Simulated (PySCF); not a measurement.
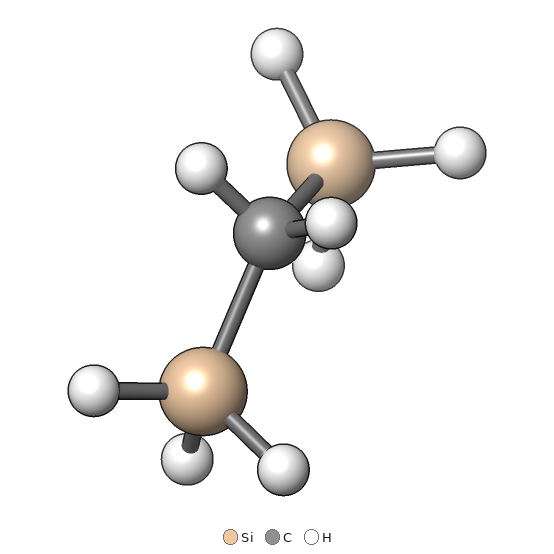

Geometry: a frame of a GFN2-xTB molecular-dynamics simulation, not a minimum. Properties computed with PBE0/def2-SVPD, gas phase (PySCF 2.14.0). Excitations: vertical, linear response.

> Estimate the dipole moment.

1.17 D.

> Estimate the LUMO energy (Kohn–Sham orbital).

−0.12 eV.

> Estimate the mean static polarisability.

71.6 bohr³.

> Give the brightest of the 5 lowest singlets at this level.

7.64 eV.

Cost: the TDDFT PBE0/def2-SVPD run behind this (11 atoms in its input) took 5.3 s on one thread of Intel Xeon 6985P-C, with a peak memory of 0.57 GiB. The host was shared, so the time is rough.
